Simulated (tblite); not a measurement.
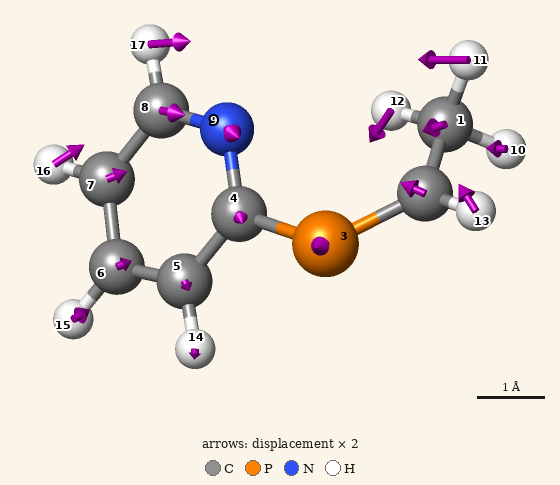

This is a relaxation of C$_{7}$H$_{8}$NP. The starting structure is drawn; purple arrows show the displacements, magnified 2 times. The two geometries are superimposed by the best rigid fit.

The picture is a ball-and-stick view, seen at a tilt.

The calculation used GFN2-xTB geometry optimisation, gas phase (tblite). 

> Atoms of which element are displaced furthest, and by how much?

Hydrogen: up to 0.47 Å, against 0.25 Å for phosphorus.

> What happened in the run?

The atom that moves furthest after the best rigid fit is an H atom (0.47 Å). Largest moves by element: H 0.47 Å, P 0.25 Å, C 0.24 Å, N 0.22 Å. Among the contacts that change: C–H 1.134 → 1.091 Å, C–N 1.357 → 1.320 Å, C–H 1.101 → 1.079 Å, C–P 1.816 → 1.835 Å. Among the angles between lasting bonds that change: C–P–C 118.9° → 104.3°, C–C–P 122.0° → 131.8°, N–C–H 122.5° → 115.4°. After 93 geometry steps the energy has fallen by 0.537 eV.

The GFN2-xTB geometry optimisation behind this (17 atoms in its input) took 0.52 s of wall time on one thread of Arm Neoverse V2, with a peak memory of 0.18 GiB. The host was shared with other jobs, which can slow a run.
